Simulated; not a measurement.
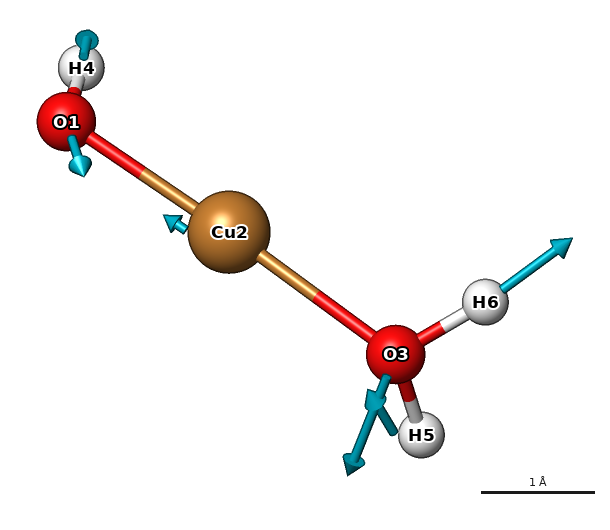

Arrows show the forces on the atoms, 0.5 Å of arrow for 1 eV/Å; forces under a tenth of the largest aren't drawn. The species is neutral and a spin singlet. Level of theory: PBE0-D4/def2-TZVPP.

### On which atom is the force largest, and how large is it?

On O3: 2.19 eV/Å.

List the force components in the frame of the picture (x right, y up, z towards the viewer), in eV/Å.

```
atom     Fx     Fy     Fz
  O1   0.22  −0.70   0.84
 Cu2  −0.42   0.28  −0.09
  O3  −0.71  −1.79  −1.05
  H4   0.10   0.49  −0.79
  H5  −0.47   0.79   0.75
  H6   1.27   0.94   0.33
```

Time and hardware: the PBE0-D4/def2-TZVPP run behind this (6 atoms in its input) took 1.9 s of wall time on 4 threads (processor not recorded). The program was a development build.
